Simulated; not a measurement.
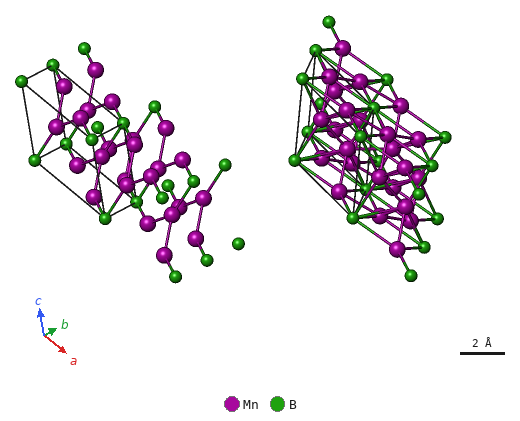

Two geometries of a crystal of Mn4B (a generated structure, set up in I4/mmm) (coarse preliminary run), drawn at one scale. One is the start of a relaxation, the other its converged end. Style: ball-and-stick. Shown: the cell of the calculation, repeated 2 × 2 × 1 with one cell outlined, slightly off an axis.

Theory: DFT PBE, scalar-relativistic, plane waves, PAW. Set-up: plane-wave cutoff 420 eV; k-point mesh 6 × 6 × 6; occupations gaussian; smearing width 0.1 eV; collinear spin; cell and atoms relaxed; force threshold 0.04 eV/Å; at most 70 steps.

Which geometry has the lower energy?

The right one is the relaxed one. The largest moves relative to the cell, 0.14 Å, are those of Mn atoms. B stays in place. The drawn cell changes as follows: a = b = c 4.391 → 4.337 Å (−1.2 %), α 114.9° → 102.2°, β 114.9° → 102.2°, γ 99.0° → 125.2°; the volume changes by −6.9 %. Some distances before and after: Mn–Mn 2.895 → 2.175 Å, B–Mn 3.182 → 2.493 Å, Mn–Mn 2.721 → 3.333 Å, B–Mn 1.924 → 2.357 Å. New bonds form: Mn–Mn (2.89 → 2.17 Å). The space group stays I4/mmm (No. 139). After 14 accepted moves (18 points after the start) the energy has fallen by 2.063 eV per cell of the calculation. The largest force component goes from 0.43 to 0.0082 eV/Å. Pressure: 3.23 GPa at the start and −0.04 GPa at the end. The line search rejected the trial steps at points 9, 15 of the run. The SCF was repeated twice at an unchanged geometry on a basis and grid sized afresh for the cell, which shifted the energy by 41.0 meV per cell of the calculation at most. The program noted that the starting moments weren't kept. The run may lie on a higher electronic state than the lowest, so the end point isn't shown to be the ground-state structure. Cost: 4.8 min on 1 thread of Intel(R) Xeon(R) Platinum 8259CL CPU @ 2.50GHz (Skylake/Cascade Lake) (shared host), peak memory 0.5 GiB.
